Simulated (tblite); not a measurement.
**Geometry relaxation, with input and output: CH7GePSi**

- system: CH7GePSi, multiplicity 3, SMILES [CH3][Ge][PH][SiH3]
- method: GFN2-xTB geometry optimisation, gas phase (tblite 0.8.0)

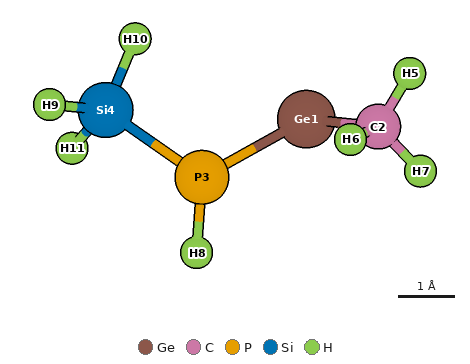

*The starting structure (ball-and-stick view, seen at a tilt; atoms are numbered from 1 in the order of the input). Sticks mark near contacts.*

Bond lengths as drawn: C–Ge 1.92 Å, C–H 1.09 to 1.13 Å, Ge–P 2.31 Å, H–P 1.42 Å, H–Si 1.44 to 1.48 Å and P–Si 2.23 Å.

### Input
```
{"job": {"kind": "relax", "xc": "GFN2-xTB", "basis": "xTB"}, "charge": 0, "multiplicity": 3}
Ge    -1.097871     0.090032     1.081122
C     -2.574046     0.426052    -0.100052
P      0.568418    -0.767821    -0.266797
Si     2.482759     0.112153     0.477078
H     -3.072584     1.415819     0.104827
H     -2.219672     0.449955    -1.132317
H     -3.367290    -0.375743     0.013724
H      0.598584    -2.191064    -0.269545
H      3.359670     0.454253    -0.618080
H      2.112494     1.266464     1.248604
H      3.170043    -0.909574     1.293925
```

The first line tells a small driver script what to run in tblite; the rest is the geometry in Å.

Machine: 1 CPU thread, shared host.

Command:
```bash
OMP_NUM_THREADS=1 python <driver script> task.json out
```

### Output
```
step      E/eV     max force
  0    -320.90383    2.575
  1    -321.06109    0.978
  2    -321.11231    0.561
  3    -321.13338    0.517
  4    -321.16305    0.471
  5    -321.17830    0.486
  6    -321.19286    0.481
  7    -321.20658    0.342
  8    -321.21722    0.419
  9    -321.22392    0.307
 10    -321.22864    0.199
 11    -321.23338    0.211
 12    -321.23775    0.198
 13    -321.24052    0.136
 14    -321.24292    0.166
 15    -321.24575    0.190
 16    -321.24889    0.161
 17    -321.25156    0.123
 18    -321.25317    0.109
 19    -321.25428    0.114
 20    -321.25581    0.118
 21    -321.25780    0.125
 22    -321.25979    0.160
 23    -321.26138    0.150
 24    -321.26259    0.098
 25    -321.26349    0.091
 26    -321.26407    0.064
 27    -321.26444    0.066
 28    -321.26482    0.058
 29    -321.26537    0.065
 30    -321.26602    0.064
 31    -321.26653    0.047
 32    -321.26677    0.038
 33    -321.26691    0.038
 34    -321.26705    0.033
 35    -321.26724    0.049
 36    -321.26749    0.058
 37    -321.26774    0.053
 38    -321.26794    0.041
 39    -321.26809    0.035
 40    -321.26820    0.029
 41    -321.26827    0.023
 42    -321.26833    0.021
 43    -321.26838    0.020
 44    -321.26844    0.026
 45    -321.26851    0.026
 46    -321.26861    0.031
 47    -321.26874    0.039
 48    -321.26890    0.053
 49    -321.26906    0.052
 50    -321.26918    0.034
 51    -321.26925    0.019
 52    -321.26929    0.017
 53    -321.26934    0.026
 54    -321.26943    0.037
 55    -321.26961    0.045
 56    -321.26984    0.040
 57    -321.27001    0.025
 58    -321.27008    0.022
 59    -321.27011    0.021
 60    -321.27014    0.020
 61    -321.27021    0.023
 62    -321.27034    0.031
 63    -321.27051    0.034
 64    -321.27063    0.024
 65    -321.27070    0.022
 66    -321.27074    0.024
 67    -321.27079    0.025
 68    -321.27093    0.032
 69    -321.27122    0.046
 70    -321.27172    0.056
 71    -321.27221    0.077
 72    -321.27248    0.040
 73    -321.27257    0.057
 74    -321.27284    0.038
 75    -321.27300    0.035
 76    -321.27335    0.038
 77    -321.27363    0.039
 78    -321.27385    0.031
 79    -321.27403    0.035
 80    -321.27427    0.038
 81    -321.27459    0.034
 82    -321.27481    0.027
 83    -321.27475    0.038
 84    -321.27492    0.028
 85    -321.27497    0.025
 86    -321.27513    0.020
 87    -321.27517    0.020
 88    -321.27527    0.022
 89    -321.27537    0.040
 90    -321.27559    0.063
 91    -321.27590    0.071
 92    -321.27628    0.054
 93    -321.27661    0.053
 94    -321.27696    0.063
 95    -321.27746    0.080
 96    -321.27797    0.204
 97    -321.27921    0.165
 98    -321.28101    0.095
 99    -321.28251    0.091
100    -321.28319    0.117
101    -321.28409    0.073
102    -321.28483    0.057
103    -321.28581    0.047
104    -321.28607    0.046
105    -321.28662    0.066
106    -321.28697    0.060
107    -321.28741    0.060
108    -321.28779    0.052
109    -321.28817    0.071
110    -321.28871    0.071
111    -321.28952    0.053
112    -321.29010    0.041
113    -321.29051    0.048
114    -321.29030    0.085
115    -321.29080    0.037
116    -321.29087    0.022
117    -321.29099    0.014
118    -321.29106    0.021
119    -321.29111    0.021
120    -321.29116    0.018
121    -321.29119    0.011
122    -321.29121    0.012
123    -321.29122    0.012
124    -321.29123    0.011
125    -321.29125    0.009
126    -321.29126    0.007
```

### Trajectory as extended XYZ (Å, eV, eV/Å), 10 of the 27 frames kept, from step=0 to step=126
```
11
Properties=species:S:1:pos:R:3:forces:R:3 step=0 energy=-320.90383
Ge   -1.0979    0.0900    1.0811    1.4440  -0.3890   1.2300
C    -2.5740    0.4261   -0.1001   -2.3760   0.4790  -0.8690
P     0.5684   -0.7678   -0.2668   -0.5650   0.2430  -0.4530
Si    2.4828    0.1122    0.4771    0.1490  -1.1310   0.2550
H    -3.0726    1.4158    0.1048    0.3780  -0.9540  -0.1630
H    -2.2197    0.4500   -1.1323   -0.1780  -0.0940   0.1360
H    -3.3673   -0.3757    0.0137    0.7330   0.8860  -0.3000
H     0.5986   -2.1911   -0.2695    0.4990   0.2760   0.3180
H     3.3597    0.4543   -0.6181    0.0960   0.1120  -0.3690
H     2.1125    1.2665    1.2486   -0.1060   0.3890   0.2420
H     3.1700   -0.9096    1.2939   -0.0740   0.1850  -0.0270
11
Properties=species:S:1:pos:R:3:forces:R:3 step=15 energy=-321.24575
Ge   -1.0896    0.0002    1.1164   -0.0340  -0.0380   0.0190
C    -2.6653    0.4424   -0.1188   -0.0300   0.0030  -0.0130
P     0.5371   -0.6904   -0.3503    0.0450  -0.0060   0.0360
Si    2.4934    0.0492    0.4593    0.0210  -0.0650   0.0330
H    -3.1091    1.4105    0.1120    0.0270  -0.1420  -0.0310
H    -2.2418    0.4589   -1.1219   -0.1490  -0.0020   0.0880
H    -3.4265   -0.3351   -0.0415    0.0560   0.1570  -0.0910
H     0.8291   -2.0430   -0.1133   -0.0100  -0.0300   0.0180
H     3.3317    0.4045   -0.6834    0.0430  -0.0060   0.0160
H     2.1524    1.2250    1.2589    0.0720   0.0680   0.0200
H     3.1492   -0.9516    1.3151   -0.0400   0.0620  -0.0960
11
Properties=species:S:1:pos:R:3:forces:R:3 step=30 energy=-321.26602
Ge   -1.1739   -0.1097    1.1081    0.0120  -0.0180   0.0210
C    -2.7126    0.4350   -0.1378    0.0250  -0.0050   0.0370
P     0.5499   -0.6836   -0.3001    0.0140  -0.0370   0.0100
Si    2.5337    0.0667    0.4588    0.0040   0.0630  -0.0040
H    -3.1172    1.3998    0.1476   -0.0240   0.0540   0.0100
H    -2.3109    0.4923   -1.1426    0.0130  -0.0060  -0.0360
H    -3.5099   -0.3004   -0.1034   -0.0350  -0.0320  -0.0280
H     0.8672   -2.0295   -0.0459   -0.0180   0.0510  -0.0180
H     3.3814    0.3895   -0.6906   -0.0280  -0.0290   0.0170
H     2.2893    1.2752    1.2540    0.0030  -0.0500  -0.0270
H     3.1635   -0.9647    1.2845    0.0330   0.0070   0.0180
11
Properties=species:S:1:pos:R:3:forces:R:3 step=45 energy=-321.26851
Ge   -1.2037   -0.1512    1.1206   -0.0060  -0.0060  -0.0060
C    -2.7213    0.4346   -0.1395    0.0110   0.0010   0.0180
P     0.5471   -0.6723   -0.2782   -0.0100   0.0180   0.0070
Si    2.5442    0.0661    0.4638   -0.0080   0.0100  -0.0040
H    -3.1216    1.4000    0.1552    0.0080   0.0180   0.0030
H    -2.3021    0.5037   -1.1377   -0.0010  -0.0020   0.0030
H    -3.5299   -0.2910   -0.1331    0.0080  -0.0150  -0.0160
H     0.8637   -2.0179   -0.0565    0.0080  -0.0250  -0.0010
H     3.3721    0.3574   -0.7054   -0.0020   0.0050  -0.0090
H     2.3058    1.2802    1.2456   -0.0010   0.0090  -0.0080
H     3.2063   -0.9391    1.2977   -0.0080  -0.0140   0.0130
11
Properties=species:S:1:pos:R:3:forces:R:3 step=60 energy=-321.27014
Ge   -1.2300   -0.2106    1.1468    0.0030  -0.0010  -0.0020
C    -2.7046    0.4346   -0.1317   -0.0080   0.0020  -0.0100
P     0.5290   -0.6762   -0.2570    0.0050  -0.0100   0.0030
Si    2.5299    0.0755    0.4608    0.0040  -0.0150   0.0020
H    -3.1034    1.3970    0.1768    0.0080  -0.0100   0.0080
H    -2.2504    0.5275   -1.1129   -0.0110   0.0070   0.0050
H    -3.5200   -0.2826   -0.1776    0.0060   0.0060  -0.0010
H     0.8702   -2.0241   -0.0791   -0.0010   0.0140   0.0000
H     3.3497    0.3289   -0.7233    0.0090  -0.0050   0.0030
H     2.3088    1.3146    1.2066   -0.0170   0.0080  -0.0060
H     3.1812   -0.9140    1.3232    0.0000   0.0050  -0.0020
11
Properties=species:S:1:pos:R:3:forces:R:3 step=70 energy=-321.27172
Ge   -1.2621   -0.3218    1.1515    0.0120   0.0190   0.0030
C    -2.6871    0.4401   -0.1178    0.0200   0.0080   0.0160
P     0.5172   -0.6983   -0.2506    0.0050  -0.0270  -0.0250
Si    2.5135    0.0837    0.4486    0.0280  -0.0040   0.0250
H    -3.0833    1.3803    0.2526   -0.0110   0.0170   0.0270
H    -2.2009    0.6049   -1.0724    0.0110   0.0060  -0.0330
H    -3.5069   -0.2587   -0.2462   -0.0450  -0.0320  -0.0060
H     0.8876   -2.0387   -0.0992    0.0000   0.0000  -0.0120
H     3.3701    0.2586   -0.7245   -0.0150  -0.0040   0.0040
H     2.2644    1.3676    1.1043    0.0030   0.0070  -0.0040
H     3.1478   -0.8473    1.3862   -0.0070   0.0100   0.0050
11
Properties=species:S:1:pos:R:3:forces:R:3 step=85 energy=-321.27497
Ge   -1.2419   -0.4183    1.1101    0.0040   0.0000  -0.0040
C    -2.6644    0.4555   -0.0884    0.0010   0.0010  -0.0030
P     0.5327   -0.7685   -0.3102   -0.0040   0.0050   0.0020
Si    2.4821    0.0886    0.4379   -0.0070  -0.0070   0.0020
H    -3.0747    1.3405    0.3892   -0.0070   0.0040   0.0000
H    -2.1675    0.7390   -1.0102    0.0040   0.0080  -0.0040
H    -3.4780   -0.2279   -0.3140    0.0020  -0.0220   0.0110
H     0.9319   -2.0978   -0.1423   -0.0090   0.0140  -0.0090
H     3.4131    0.1531   -0.6879    0.0070  -0.0080   0.0020
H     2.1726    1.4296    0.9337    0.0100   0.0090  -0.0040
H     3.0546   -0.7233    1.5146   -0.0010  -0.0030   0.0070
11
Properties=species:S:1:pos:R:3:forces:R:3 step=100 energy=-321.28319
Ge   -1.1961   -0.3527    1.0884   -0.0210   0.0140   0.0720
C    -2.7072    0.4314   -0.0622   -0.0500  -0.0370   0.0120
P     0.5512   -0.6284   -0.3673    0.0110   0.0380  -0.0580
Si    2.5211    0.0875    0.4545    0.0390  -0.0180   0.0120
H    -3.2262    1.2232    0.4754    0.0580  -0.0470  -0.0910
H    -2.2547    0.8236   -0.9694   -0.0570   0.0100   0.0790
H    -3.4257   -0.3451   -0.3196    0.0300   0.0670  -0.0160
H     0.9175   -1.9784   -0.3256    0.0210  -0.0120   0.0010
H     3.5364   -0.1334   -0.5805   -0.0340   0.0340   0.0610
H     2.3666    1.5101    0.7756    0.0050  -0.0910  -0.0420
H     2.8776   -0.6673    1.6632   -0.0030   0.0400  -0.0310
11
Properties=species:S:1:pos:R:3:forces:R:3 step=115 energy=-321.29080
Ge   -1.1592   -0.4117    1.0686    0.0080  -0.0040  -0.0130
C    -2.6967    0.4223   -0.0103    0.0190  -0.0130   0.0290
P     0.5592   -0.6102   -0.4493   -0.0050   0.0060   0.0060
Si    2.4999    0.0829    0.4455    0.0130   0.0040   0.0000
H    -3.2801    1.0913    0.6152   -0.0090  -0.0050  -0.0060
H    -2.2512    0.9836   -0.8245   -0.0020   0.0100  -0.0140
H    -3.3514   -0.3454   -0.4133   -0.0040   0.0030  -0.0090
H     0.9475   -1.9572   -0.4887   -0.0170   0.0020   0.0080
H     3.6060   -0.3766   -0.3966   -0.0110   0.0110   0.0090
H     2.4266    1.5433    0.4838    0.0060  -0.0230  -0.0020
H     2.6599   -0.4518    1.8023    0.0030   0.0080  -0.0080
11
Properties=species:S:1:pos:R:3:forces:R:3 step=126 energy=-321.29126
Ge   -1.1600   -0.4241    1.0603   -0.0030   0.0030   0.0030
C    -2.7018    0.4169   -0.0045    0.0020   0.0040  -0.0010
P     0.5605   -0.5892   -0.4559    0.0060  -0.0050   0.0010
Si    2.5071    0.0807    0.4470    0.0020   0.0040  -0.0050
H    -3.2998    1.0598    0.6345   -0.0050  -0.0050   0.0000
H    -2.2616    1.0082   -0.8011   -0.0020   0.0010   0.0020
H    -3.3439   -0.3473   -0.4341    0.0050   0.0000  -0.0030
H     0.9381   -1.9382   -0.5118   -0.0010   0.0000   0.0020
H     3.6146   -0.4238   -0.3658   -0.0060   0.0000   0.0010
H     2.4691    1.5418    0.4427    0.0000   0.0010  -0.0010
H     2.6383   -0.4142    1.8212    0.0010  -0.0050   0.0000
```

### Results in brief

```csv
quantity,value
outcome,converged
total energy,−321.2913 eV
wall time,2.4 s
peak memory,0.18 GiB
```

Hardware used: one thread of Arm Neoverse V2. The machine was shared with other jobs.
